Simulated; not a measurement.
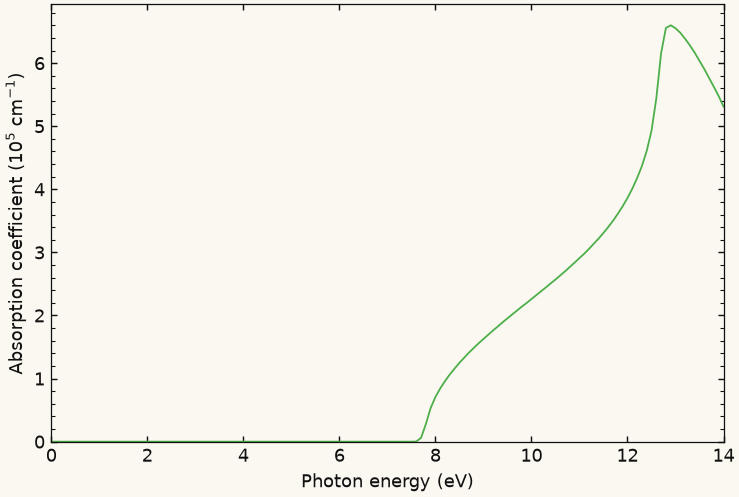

Optical absorption coefficient from interband transitions, 16×16×16 mesh, 0.1 eV broadening.

System: NaF, space group Fm-3m (No. 225), 2 atoms in the cell.

Space group Fm-3m (No. 225). a = 4.224 Å, b = 4.224 Å, c = 4.224 Å, α = 90.00°, β = 90.00°, γ = 90.00°
| atom | site | symmetry | x | y | z |
| --- | --- | --- | --- | --- | --- |
| Na | 4a | m-3m | 0.0000 | 0.0000 | 0.0000 |
| F | 4b | m-3m | 0.5000 | 0.0000 | 0.0000 |

Level of theory: DFT LDA, scalar-relativistic, plane waves, PAW, no spin polarisation, 10×10×10 k mesh.

> Where does absorption set in?

The smallest direct gap is 7.75 eV; the absorption coefficient reaches a twentieth of its peak at about 7.9 eV.

> Does it absorb visible light at this level?

It doesn't absorb visible light: direct transitions start above 3.2 eV, in the ultraviolet.

> Is the response isotropic?

All three diagonal components agree, so the response is isotropic.

Independent particles: no excitons or local fields.

Run time: the LDA single point behind this (2 atoms in its input) needed 19 s of wall time on one thread of Intel Xeon at 2.5 GHz (Skylake/Cascade Lake), with a peak memory of 0.67 GiB. The host was shared, so the time is rough. The program was a development build.
